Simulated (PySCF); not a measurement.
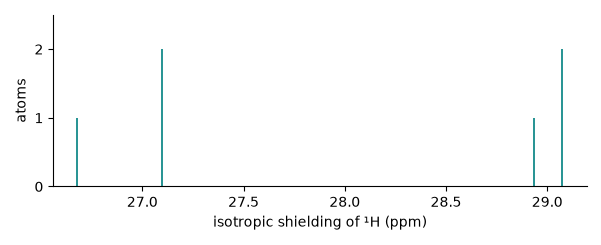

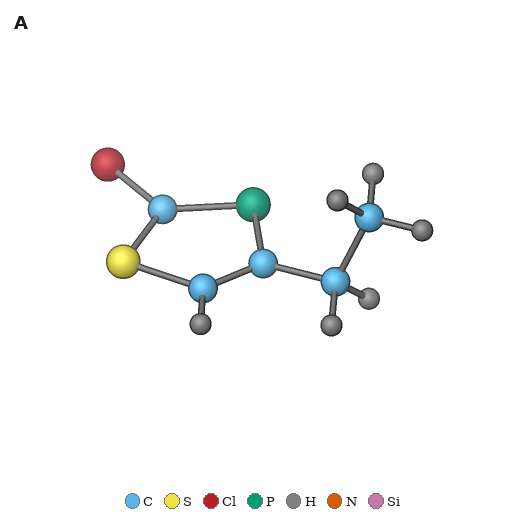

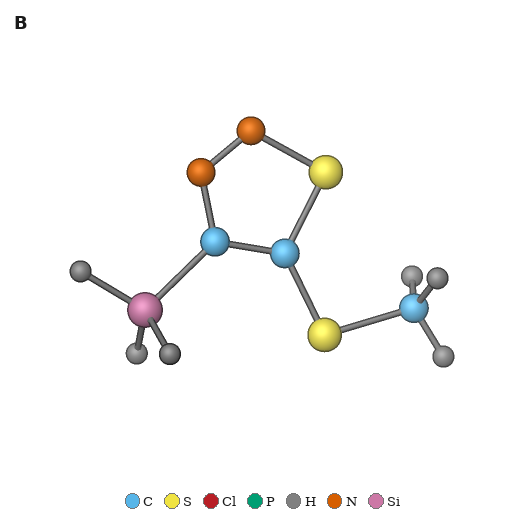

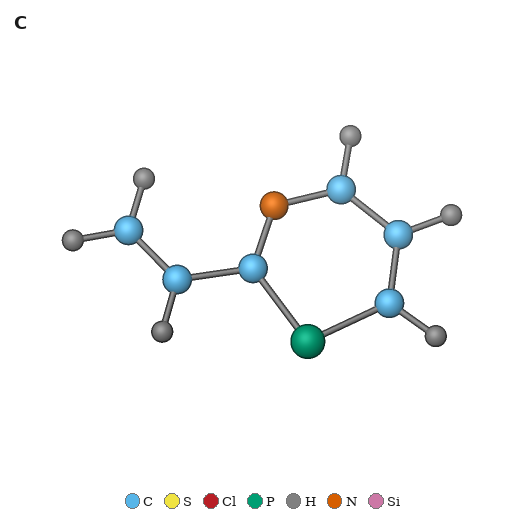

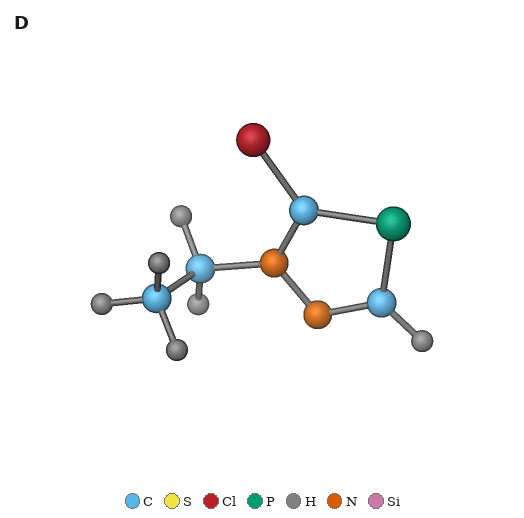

The sticks are computed shieldings of one of the molecules, for one fixed geometry (GFN2-xTB) with near-equal lines merged to their mean. Low shielding means a high chemical shift. Method: GIAO PBE0/pcSseg-1 NMR shielding, non-relativistic, gas phase (PySCF 2.14.0).

Match the spectrum to a structure.

B, `CSc1snnc1[SiH3]`. Its 6 H atoms give lines at 26.68, 27.09 (2 atoms), 28.93, 29.07 (2 atoms) ppm.

The geometry is semi-empirical. Around P, Si such bond lengths and angles can be off by a tenth of an ångström or more and by several degrees, and values that hang on the shape move with them.

Time and hardware: 4 timed runs behind this (PBE0/pcSseg-1 NMR shielding; inputs of 14 atoms) needed 72 s to 2.3 min of wall time each, on one thread (processor not recorded).
